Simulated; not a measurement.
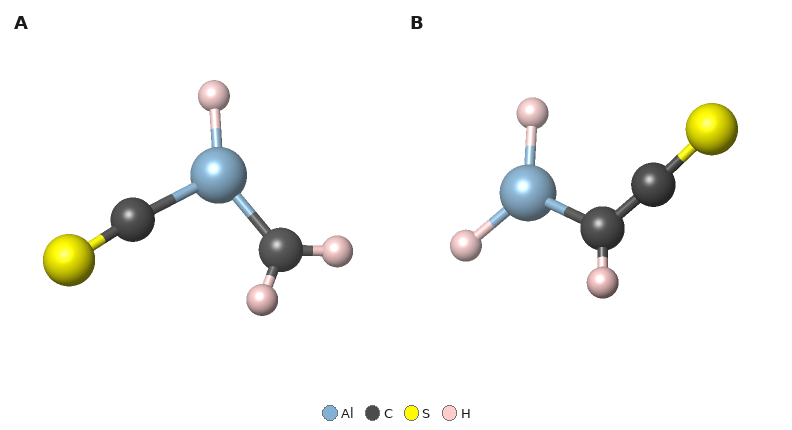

2 stationary structures of one formula. Geometries: PBE0-D4/def2-TZVP. Electronic energies: RHF-CCSD(T) (frozen core)/def2-TZVPP, without zero-point energy. No frequency run is at hand to confirm each as a minimum. Each is one conformer, not always the lowest.

**Which structure is the most stable?**

B is lowest (Cs); A lies 1.828 eV above it (Cs).

Give E(B) − E(A) in eV at these levels too: r2SCAN-D4/def2-TZVPP; PBE0-D4/def2-TZVPP; ωB97M-V/def2-TZVPP; PBE-D4/def2-TZVPP; PBE0-D4/def2-TZVP; B3LYP-D4/def2-TZVPP; RHF-CCSD(T) (frozen core)/def2-TZVPP.

| level | E(B) − E(A) (eV) |
| --- | --- |
| r2SCAN-D4/def2-TZVPP | −1.955 |
| PBE0-D4/def2-TZVPP | −2.144 |
| ωB97M-V/def2-TZVPP | −2.271 |
| PBE-D4/def2-TZVPP | −1.844 |
| PBE0-D4/def2-TZVP | −2.151 |
| B3LYP-D4/def2-TZVPP | −2.017 |
| RHF-CCSD(T) (frozen core)/def2-TZVPP | −1.828 |

Cost: 14 timed runs behind this (inputs of 7 atoms) took 1.9 to 42 s of wall time each (median 5.1 s), on 2 threads of Arm Neoverse V2. The hosts were shared, and the program was a development build.
